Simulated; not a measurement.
```yaml
atoms:
  - { symbol: C, position_ang: [0.8568, -2.0681, 2.1080] }
  - { symbol: C, position_ang: [0.4474, -1.1086, 1.1108] }
  - { symbol: N, position_ang: [0.1231, -0.3480, 0.3209] }
  - { symbol: In, position_ang: [-0.5183, 1.2510, -1.2792] }
  - { symbol: O, position_ang: [0.2641, 0.3470, -2.8750] }
  - { symbol: O, position_ang: [0.4669, 2.7914, -0.4829] }
  - { symbol: O, position_ang: [-2.4871, 1.1269, -0.9882] }
  - { symbol: H, position_ang: [0.0176, -2.2923, 2.7680] }
  - { symbol: H, position_ang: [1.1870, -2.9863, 1.6204] }
  - { symbol: H, position_ang: [1.6782, -1.6573, 2.6967] }
  - { symbol: H, position_ang: [-0.4209, -0.0249, -3.4347] }
  - { symbol: H, position_ang: [1.2270, 3.0316, -1.0171] }
  - { symbol: H, position_ang: [-2.8215, 1.9026, -0.5329] }
```

Geometry: PBE0-D4/def2-TZVP; core potentials replace the inner electrons of In.

Computed with RKS PBE0-D4/def2-TZVPP.

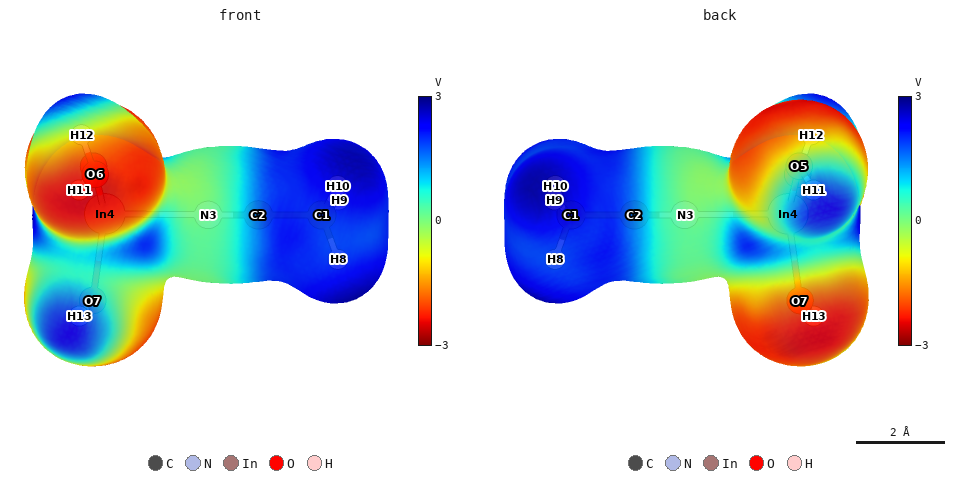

C2H6InNO3. The molecular electrostatic potential painted on the density surface at 0.004 e/bohr³, seen from the front and from behind; the colour scale runs from red (negative) to blue (positive).

### Which sites attract a positive test charge, and which a negative one?

A positive charge is drawn to the negative regions and a negative charge to the positive ones. The most negative region (about −2.4 V, or −55 kcal/mol for a unit charge) lies over O5, O6 and O7, the most positive (about +2.8 V, or +65 kcal/mol for a unit charge) over In4, H8, H9 and H10.

Cost: the PBE0-D4/def2-TZVPP single point behind this (13 atoms in its input) took 8 s (wall time) on 4 threads of Arm Neoverse V1. The command was `dft run in.yaml --threads 4 --pin off --events-out ev --progress --plain --max-ram 11315MiB`. The host was shared, and the program was a development build.
